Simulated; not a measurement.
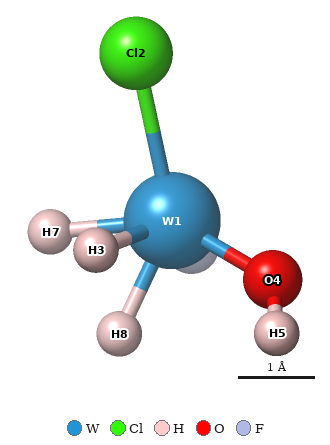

The starting structure (ball-and-stick view, seen at a tilt; atoms are numbered from 1 in the order of the input). Sticks mark near contacts. Bond lengths as drawn: Cl–W 2.32 Å, F–W 1.88 Å, H–O 0.95 Å, H–W 1.65 Å and O–W 1.86 Å.

**Run report: WH₄ClOF, molecular dynamics (part 1 of 4)**

WH₄ClOF, computed with RHF/def2-SVP.

It belongs to a series of runs on one base structure; here: dynamics from the start. Figures and captions count atoms from 1; the log counts them from 0 in places.

Input
```yaml
crystal:
  periodic: [false, false, false]
  atoms:
    - { symbol: W, position_ang: [-0.386537, 0.185393, 0.292328] }
    - { symbol: Cl, position_ang: [0.411561, -0.260139, 2.428609] }
    - { symbol: H, position_ang: [1.19944, 0.116767, -0.17019] }
    - { symbol: O, position_ang: [-0.274372, 1.977312, -0.207813] }
    - { symbol: H, position_ang: [0.189745, 2.478737, -0.861247] }
    - { symbol: F, position_ang: [-2.06526, -0.564039, -0.110484] }
    - { symbol: H, position_ang: [0.203071, -1.301103, -0.123781] }
    - { symbol: H, position_ang: [-0.041947, -0.135828, -1.287422] }
basis:
  gaussian: { orbitals: def2-SVP }
hamiltonian:
  xc: hf
md:
  timestep: 0.5
  n_steps: 300
  ensemble: nve_milne
  temperature: 300.0
  initial_velocities: maxwell_boltzmann
  seed: 752278
```

Launched with:
```bash
dft run input.yaml --threads 1 --pin off --max-ram 2048MiB --backend cpu --events-out ev --progress --plain --runs-dir out
```

Output
```
Engine: dft, aarch64-unknown-linux-gnu
Functional definition: HF
  exchange = exact_x
  correlation = 0
1020 factors; integrals over basis functions are off by at most 4.4e-4 eV
mean field evaluation 1: about -19103.6038 eV, gradient 5.0e1 eV
mean field evaluation 2: about -19103.8050 eV, gradient 5.0e1 eV
mean field evaluation 4: about -19108.9383 eV, gradient 3.6e0 eV
mean field evaluation 8: about -19109.0048 eV, gradient 3.8e-1 eV
mean field -19109.00554657 eV, -702.2430012873 hartree, gradient 2.2e-5 eV, S^2 0.000000; 0 other end points of the search recorded, 0 dependent functions left out
the calculation of the forces begins
reference -19109.00554657 eV, -702.2430012873 hartree; 26, 26 occupied and 72, 72 virtual orbitals, 1020 factors
md step     0: t =     0.00 fs  T =   300.0 K  F+E_penalty+E_count = -19109.00554657 eV  E_kin = 0.232668 eV  conserved = -19108.77287857 eV  (42 SCF iters)
these checks for a lower state are left out or cut short: starts, cluster_reference, orbital_swaps, neighbouring_geometries, increment
1020 factors; integrals over basis functions are off by at most 3.9e-4 eV
mean field evaluation 16: about -19108.7148 eV, gradient 1.4e1 eV
mean field -19109.00144111 eV, -702.2428504144 hartree, gradient 1.3e-5 eV, S^2 0.000000; 0 other end points of the search recorded, 0 dependent functions left out
the calculation of the forces begins
reference -19109.00144111 eV, -702.2428504144 hartree; 26, 26 occupied and 72, 72 virtual orbitals, 1020 factors
md step     1: t =     0.50 fs  T =   294.7 K  F+E_penalty+E_count = -19109.00144111 eV  E_kin = 0.228573 eV  conserved = -19108.77286820 eV  (45 SCF iters)
[... from here on the SCF iterations and repeated set-up lines of each step are left out, up to the last step ...]
md step     2: t =     1.00 fs  T =   279.5 K  F+E_penalty+E_count = -19108.98959951 eV  E_kin = 0.216738 eV  conserved = -19108.77286112 eV  (45 SCF iters)
md step     3: t =     1.50 fs  T =   256.2 K  F+E_penalty+E_count = -19108.97160375 eV  E_kin = 0.198718 eV  conserved = -19108.77288547 eV  (45 SCF iters)
md step     4: t =     2.00 fs  T =   228.5 K  F+E_penalty+E_count = -19108.95005338 eV  E_kin = 0.177183 eV  conserved = -19108.77286988 eV  (45 SCF iters)
md step     5: t =     2.50 fs  T =   200.1 K  F+E_penalty+E_count = -19108.92806609 eV  E_kin = 0.155198 eV  conserved = -19108.77286772 eV  (45 SCF iters)
md step     6: t =     3.00 fs  T =   175.0 K  F+E_penalty+E_count = -19108.90860643 eV  E_kin = 0.135727 eV  conserved = -19108.77287934 eV  (44 SCF iters)
md step     7: t =     3.50 fs  T =   155.9 K  F+E_penalty+E_count = -19108.89381775 eV  E_kin = 0.120942 eV  conserved = -19108.77287623 eV  (44 SCF iters)
md step     8: t =     4.00 fs  T =   144.1 K  F+E_penalty+E_count = -19108.88462031 eV  E_kin = 0.111744 eV  conserved = -19108.77287591 eV  (45 SCF iters)
md step     9: t =     4.50 fs  T =   138.9 K  F+E_penalty+E_count = -19108.88059371 eV  E_kin = 0.107725 eV  conserved = -19108.77286825 eV  (44 SCF iters)
md step    10: t =     5.00 fs  T =   138.4 K  F+E_penalty+E_count = -19108.88020226 eV  E_kin = 0.107325 eV  conserved = -19108.77287681 eV  (45 SCF iters)
md step    11: t =     5.50 fs  T =   139.8 K  F+E_penalty+E_count = -19108.88130923 eV  E_kin = 0.108431 eV  conserved = -19108.77287775 eV  (45 SCF iters)
md step    12: t =     6.00 fs  T =   140.4 K  F+E_penalty+E_count = -19108.88172555 eV  E_kin = 0.108867 eV  conserved = -19108.77285845 eV  (45 SCF iters)
md step    13: t =     6.50 fs  T =   137.7 K  F+E_penalty+E_count = -19108.87968913 eV  E_kin = 0.106815 eV  conserved = -19108.77287373 eV  (46 SCF iters)
md step    14: t =     7.00 fs  T =   130.6 K  F+E_penalty+E_count = -19108.87418834 eV  E_kin = 0.101312 eV  conserved = -19108.77287670 eV  (45 SCF iters)
md step    15: t =     7.50 fs  T =   118.9 K  F+E_penalty+E_count = -19108.86508759 eV  E_kin = 0.092231 eV  conserved = -19108.77285641 eV  (45 SCF iters)
md step    16: t =     8.00 fs  T =   103.5 K  F+E_penalty+E_count = -19108.85310609 eV  E_kin = 0.080234 eV  conserved = -19108.77287219 eV  (45 SCF iters)
md step    17: t =     8.50 fs  T =    86.1 K  F+E_penalty+E_count = -19108.83965760 eV  E_kin = 0.066782 eV  conserved = -19108.77287585 eV  (45 SCF iters)
md step    18: t =     9.00 fs  T =    69.3 K  F+E_penalty+E_count = -19108.82658332 eV  E_kin = 0.053723 eV  conserved = -19108.77286007 eV  (43 SCF iters)
md step    19: t =     9.50 fs  T =    55.4 K  F+E_penalty+E_count = -19108.81581588 eV  E_kin = 0.042944 eV  conserved = -19108.77287206 eV  (46 SCF iters)
md step    20: t =    10.00 fs  T =    46.6 K  F+E_penalty+E_count = -19108.80901879 eV  E_kin = 0.036145 eV  conserved = -19108.77287381 eV  (46 SCF iters)
md step    21: t =    10.50 fs  T =    44.4 K  F+E_penalty+E_count = -19108.80731719 eV  E_kin = 0.034452 eV  conserved = -19108.77286486 eV  (46 SCF iters)
md step    22: t =    11.00 fs  T =    49.4 K  F+E_penalty+E_count = -19108.81118970 eV  E_kin = 0.038319 eV  conserved = -19108.77287049 eV  (47 SCF iters)
md step    23: t =    11.50 fs  T =    61.4 K  F+E_penalty+E_count = -19108.82047662 eV  E_kin = 0.047607 eV  conserved = -19108.77286952 eV  (46 SCF iters)
md step    24: t =    12.00 fs  T =    79.4 K  F+E_penalty+E_count = -19108.83448744 eV  E_kin = 0.061616 eV  conserved = -19108.77287109 eV  (46 SCF iters)
md step    25: t =    12.50 fs  T =   102.2 K  F+E_penalty+E_count = -19108.85211753 eV  E_kin = 0.079250 eV  conserved = -19108.77286746 eV  (46 SCF iters)
md step    26: t =    13.00 fs  T =   127.7 K  F+E_penalty+E_count = -19108.87188111 eV  E_kin = 0.099015 eV  conserved = -19108.77286568 eV  (46 SCF iters)
md step    27: t =    13.50 fs  T =   153.5 K  F+E_penalty+E_count = -19108.89196187 eV  E_kin = 0.119083 eV  conserved = -19108.77287901 eV  (45 SCF iters)
md step    28: t =    14.00 fs  T =   177.2 K  F+E_penalty+E_count = -19108.91031172 eV  E_kin = 0.137448 eV  conserved = -19108.77286374 eV  (46 SCF iters)
md step    29: t =    14.50 fs  T =   195.9 K  F+E_penalty+E_count = -19108.92483066 eV  E_kin = 0.151968 eV  conserved = -19108.77286286 eV  (45 SCF iters)
md step    30: t =    15.00 fs  T =   207.4 K  F+E_penalty+E_count = -19108.93372554 eV  E_kin = 0.160842 eV  conserved = -19108.77288395 eV  (46 SCF iters)
md step    31: t =    15.50 fs  T =   210.3 K  F+E_penalty+E_count = -19108.93593760 eV  E_kin = 0.163076 eV  conserved = -19108.77286203 eV  (46 SCF iters)
md step    32: t =    16.00 fs  T =   204.6 K  F+E_penalty+E_count = -19108.93153483 eV  E_kin = 0.158671 eV  conserved = -19108.77286368 eV  (45 SCF iters)
md step    33: t =    16.50 fs  T =   192.2 K  F+E_penalty+E_count = -19108.92191489 eV  E_kin = 0.149031 eV  conserved = -19108.77288405 eV  (46 SCF iters)
md step    34: t =    17.00 fs  T =   176.3 K  F+E_penalty+E_count = -19108.90963092 eV  E_kin = 0.136763 eV  conserved = -19108.77286799 eV  (45 SCF iters)
md step    35: t =    17.50 fs  T =   161.2 K  F+E_penalty+E_count = -19108.89785959 eV  E_kin = 0.124989 eV  conserved = -19108.77287025 eV  (45 SCF iters)
md step    36: t =    18.00 fs  T =   150.5 K  F+E_penalty+E_count = -19108.88957348 eV  E_kin = 0.116695 eV  conserved = -19108.77287858 eV  (46 SCF iters)
md step    37: t =    18.50 fs  T =   146.8 K  F+E_penalty+E_count = -19108.88671354 eV  E_kin = 0.113836 eV  conserved = -19108.77287724 eV  (44 SCF iters)
md step    38: t =    19.00 fs  T =   150.7 K  F+E_penalty+E_count = -19108.88972717 eV  E_kin = 0.116852 eV  conserved = -19108.77287534 eV  (46 SCF iters)
md step    39: t =    19.50 fs  T =   160.8 K  F+E_penalty+E_count = -19108.89754197 eV  E_kin = 0.124676 eV  conserved = -19108.77286597 eV  (46 SCF iters)
md step    40: t =    20.00 fs  T =   174.2 K  F+E_penalty+E_count = -19108.90800334 eV  E_kin = 0.135124 eV  conserved = -19108.77287967 eV  (46 SCF iters)
md step    41: t =    20.50 fs  T =   187.9 K  F+E_penalty+E_count = -19108.91858202 eV  E_kin = 0.145707 eV  conserved = -19108.77287530 eV  (46 SCF iters)
md step    42: t =    21.00 fs  T =   198.8 K  F+E_penalty+E_count = -19108.92700078 eV  E_kin = 0.154146 eV  conserved = -19108.77285525 eV  (46 SCF iters)
md step    43: t =    21.50 fs  T =   204.7 K  F+E_penalty+E_count = -19108.93165761 eV  E_kin = 0.158780 eV  conserved = -19108.77287754 eV  (46 SCF iters)
md step    44: t =    22.00 fs  T =   204.9 K  F+E_penalty+E_count = -19108.93178706 eV  E_kin = 0.158912 eV  conserved = -19108.77287550 eV  (46 SCF iters)
md step    45: t =    22.50 fs  T =   199.3 K  F+E_penalty+E_count = -19108.92740780 eV  E_kin = 0.154553 eV  conserved = -19108.77285430 eV  (46 SCF iters)
md step    46: t =    23.00 fs  T =   188.7 K  F+E_penalty+E_count = -19108.91918447 eV  E_kin = 0.146310 eV  conserved = -19108.77287441 eV  (47 SCF iters)
md step    47: t =    23.50 fs  T =   174.6 K  F+E_penalty+E_count = -19108.90826457 eV  E_kin = 0.135389 eV  conserved = -19108.77287533 eV  (47 SCF iters)
md step    48: t =    24.00 fs  T =   159.0 K  F+E_penalty+E_count = -19108.89613954 eV  E_kin = 0.123280 eV  conserved = -19108.77285942 eV  (47 SCF iters)
md step    49: t =    24.50 fs  T =   143.9 K  F+E_penalty+E_count = -19108.88449512 eV  E_kin = 0.111624 eV  conserved = -19108.77287145 eV  (47 SCF iters)
md step    50: t =    25.00 fs  T =   131.7 K  F+E_penalty+E_count = -19108.87498687 eV  E_kin = 0.102114 eV  conserved = -19108.77287308 eV  (47 SCF iters)
md step    51: t =    25.50 fs  T =   123.9 K  F+E_penalty+E_count = -19108.86898700 eV  E_kin = 0.096120 eV  conserved = -19108.77286674 eV  (46 SCF iters)
md step    52: t =    26.00 fs  T =   121.8 K  F+E_penalty+E_count = -19108.86734185 eV  E_kin = 0.094473 eV  conserved = -19108.77286921 eV  (45 SCF iters)
md step    53: t =    26.50 fs  T =   125.5 K  F+E_penalty+E_count = -19108.87018471 eV  E_kin = 0.097316 eV  conserved = -19108.77286901 eV  (45 SCF iters)
md step    54: t =    27.00 fs  T =   134.2 K  F+E_penalty+E_count = -19108.87692440 eV  E_kin = 0.104050 eV  conserved = -19108.77287397 eV  (45 SCF iters)
md step    55: t =    27.50 fs  T =   146.4 K  F+E_penalty+E_count = -19108.88637939 eV  E_kin = 0.113513 eV  conserved = -19108.77286590 eV  (46 SCF iters)
md step    56: t =    28.00 fs  T =   160.0 K  F+E_penalty+E_count = -19108.89694858 eV  E_kin = 0.124083 eV  conserved = -19108.77286545 eV  (46 SCF iters)
md step    57: t =    28.50 fs  T =   172.7 K  F+E_penalty+E_count = -19108.90682864 eV  E_kin = 0.133948 eV  conserved = -19108.77288074 eV  (44 SCF iters)
md step    58: t =    29.00 fs  T =   182.2 K  F+E_penalty+E_count = -19108.91420317 eV  E_kin = 0.141341 eV  conserved = -19108.77286204 eV  (46 SCF iters)
md step    59: t =    29.50 fs  T =   186.4 K  F+E_penalty+E_count = -19108.91740804 eV  E_kin = 0.144543 eV  conserved = -19108.77286494 eV  (46 SCF iters)
md step    60: t =    30.00 fs  T =   183.5 K  F+E_penalty+E_count = -19108.91518176 eV  E_kin = 0.142297 eV  conserved = -19108.77288520 eV  (46 SCF iters)
md step    61: t =    30.50 fs  T =   172.9 K  F+E_penalty+E_count = -19108.90694260 eV  E_kin = 0.134083 eV  conserved = -19108.77285984 eV  (47 SCF iters)
md step    62: t =    31.00 fs  T =   155.0 K  F+E_penalty+E_count = -19108.89307679 eV  E_kin = 0.120209 eV  conserved = -19108.77286730 eV  (46 SCF iters)
md step    63: t =    31.50 fs  T =   131.8 K  F+E_penalty+E_count = -19108.87512133 eV  E_kin = 0.102236 eV  conserved = -19108.77288510 eV  (46 SCF iters)
md step    64: t =    32.00 fs  T =   106.8 K  F+E_penalty+E_count = -19108.85566093 eV  E_kin = 0.082796 eV  conserved = -19108.77286495 eV  (45 SCF iters)
md step    65: t =    32.50 fs  T =    83.9 K  F+E_penalty+E_count = -19108.83790990 eV  E_kin = 0.065037 eV  conserved = -19108.77287307 eV  (45 SCF iters)
md step    66: t =    33.00 fs  T =    67.1 K  F+E_penalty+E_count = -19108.82495170 eV  E_kin = 0.052071 eV  conserved = -19108.77288078 eV  (45 SCF iters)
md step    67: t =    33.50 fs  T =    59.3 K  F+E_penalty+E_count = -19108.81888326 eV  E_kin = 0.046008 eV  conserved = -19108.77287545 eV  (45 SCF iters)
md step    68: t =    34.00 fs  T =    61.1 K  F+E_penalty+E_count = -19108.82023445 eV  E_kin = 0.047359 eV  conserved = -19108.77287581 eV  (45 SCF iters)
md step    69: t =    34.50 fs  T =    70.9 K  F+E_penalty+E_count = -19108.82781909 eV  E_kin = 0.054950 eV  conserved = -19108.77286914 eV  (45 SCF iters)
md step    70: t =    35.00 fs  T =    85.5 K  F+E_penalty+E_count = -19108.83916472 eV  E_kin = 0.066284 eV  conserved = -19108.77288029 eV  (46 SCF iters)
md step    71: t =    35.50 fs  T =   101.2 K  F+E_penalty+E_count = -19108.85133118 eV  E_kin = 0.078459 eV  conserved = -19108.77287221 eV  (46 SCF iters)
md step    72: t =    36.00 fs  T =   114.6 K  F+E_penalty+E_count = -19108.86171350 eV  E_kin = 0.088856 eV  conserved = -19108.77285703 eV  (45 SCF iters)
md step    73: t =    36.50 fs  T =   123.4 K  F+E_penalty+E_count = -19108.86862065 eV  E_kin = 0.095740 eV  conserved = -19108.77288023 eV  (45 SCF iters)
md step    74: t =    37.00 fs  T =   127.1 K  F+E_penalty+E_count = -19108.87147626 eV  E_kin = 0.098604 eV  conserved = -19108.77287186 eV  (45 SCF iters)
md step    75: t =    37.50 fs  T =   126.1 K  F+E_penalty+E_count = -19108.87067485 eV  E_kin = 0.097820 eV  conserved = -19108.77285494 eV  (45 SCF iters)
md step    76: t =    38.00 fs  T =   121.7 K  F+E_penalty+E_count = -19108.86726877 eV  E_kin = 0.094390 eV  conserved = -19108.77287829 eV  (46 SCF iters)
md step    77: t =    38.50 fs  T =   115.7 K  F+E_penalty+E_count = -19108.86262340 eV  E_kin = 0.089750 eV  conserved = -19108.77287381 eV  (45 SCF iters)
md step    78: t =    39.00 fs  T =   110.0 K  F+E_penalty+E_count = -19108.85817003 eV  E_kin = 0.085311 eV  conserved = -19108.77285884 eV  (46 SCF iters)
md step    79: t =    39.50 fs  T =   106.2 K  F+E_penalty+E_count = -19108.85526472 eV  E_kin = 0.082391 eV  conserved = -19108.77287326 eV  (45 SCF iters)
md step    80: t =    40.00 fs  T =   106.0 K  F+E_penalty+E_count = -19108.85509876 eV  E_kin = 0.082225 eV  conserved = -19108.77287330 eV  (45 SCF iters)
md step    81: t =    40.50 fs  T =   110.6 K  F+E_penalty+E_count = -19108.85863765 eV  E_kin = 0.085772 eV  conserved = -19108.77286582 eV  (45 SCF iters)
md step    82: t =    41.00 fs  T =   120.7 K  F+E_penalty+E_count = -19108.86650279 eV  E_kin = 0.093634 eV  conserved = -19108.77286856 eV  (46 SCF iters)
md step    83: t =    41.50 fs  T =   136.6 K  F+E_penalty+E_count = -19108.87877630 eV  E_kin = 0.105906 eV  conserved = -19108.77287077 eV  (46 SCF iters)
md step    84: t =    42.00 fs  T =   157.3 K  F+E_penalty+E_count = -19108.89485518 eV  E_kin = 0.121981 eV  conserved = -19108.77287419 eV  (46 SCF iters)
md step    85: t =    42.50 fs  T =   181.2 K  F+E_penalty+E_count = -19108.91341564 eV  E_kin = 0.140551 eV  conserved = -19108.77286456 eV  (46 SCF iters)
md step    86: t =    43.00 fs  T =   205.8 K  F+E_penalty+E_count = -19108.93251337 eV  E_kin = 0.159647 eV  conserved = -19108.77286685 eV  (45 SCF iters)
md step    87: t =    43.50 fs  T =   228.2 K  F+E_penalty+E_count = -19108.94987958 eV  E_kin = 0.176999 eV  conserved = -19108.77288021 eV  (46 SCF iters)
md step    88: t =    44.00 fs  T =   245.5 K  F+E_penalty+E_count = -19108.96328821 eV  E_kin = 0.190427 eV  conserved = -19108.77286084 eV  (45 SCF iters)
md step    89: t =    44.50 fs  T =   255.3 K  F+E_penalty+E_count = -19108.97089690 eV  E_kin = 0.198031 eV  conserved = -19108.77286563 eV  (45 SCF iters)
md step    90: t =    45.00 fs  T =   256.2 K  F+E_penalty+E_count = -19108.97156057 eV  E_kin = 0.198677 eV  conserved = -19108.77288310 eV  (46 SCF iters)
md step    91: t =    45.50 fs  T =   247.8 K  F+E_penalty+E_count = -19108.96503741 eV  E_kin = 0.192177 eV  conserved = -19108.77286064 eV  (46 SCF iters)
md step    92: t =    46.00 fs  T =   231.1 K  F+E_penalty+E_count = -19108.95210805 eV  E_kin = 0.179239 eV  conserved = -19108.77286910 eV  (45 SCF iters)
md step    93: t =    46.50 fs  T =   208.5 K  F+E_penalty+E_count = -19108.93456240 eV  E_kin = 0.161680 eV  conserved = -19108.77288207 eV  (46 SCF iters)
md step    94: t =    47.00 fs  T =   183.2 K  F+E_penalty+E_count = -19108.91497572 eV  E_kin = 0.142109 eV  conserved = -19108.77286639 eV  (46 SCF iters)
md step    95: t =    47.50 fs  T =   159.2 K  F+E_penalty+E_count = -19108.89631001 eV  E_kin = 0.123435 eV  conserved = -19108.77287457 eV  (45 SCF iters)
md step    96: t =    48.00 fs  T =   139.8 K  F+E_penalty+E_count = -19108.88130736 eV  E_kin = 0.108430 eV  conserved = -19108.77287736 eV  (46 SCF iters)
```

Time and hardware: the run behind this (8 atoms in its input) needed 9.4 min (wall time) on one thread of Arm Neoverse V2, with a peak memory of 0.18 GiB. The host was shared, so the time is rough. The program was a development build.
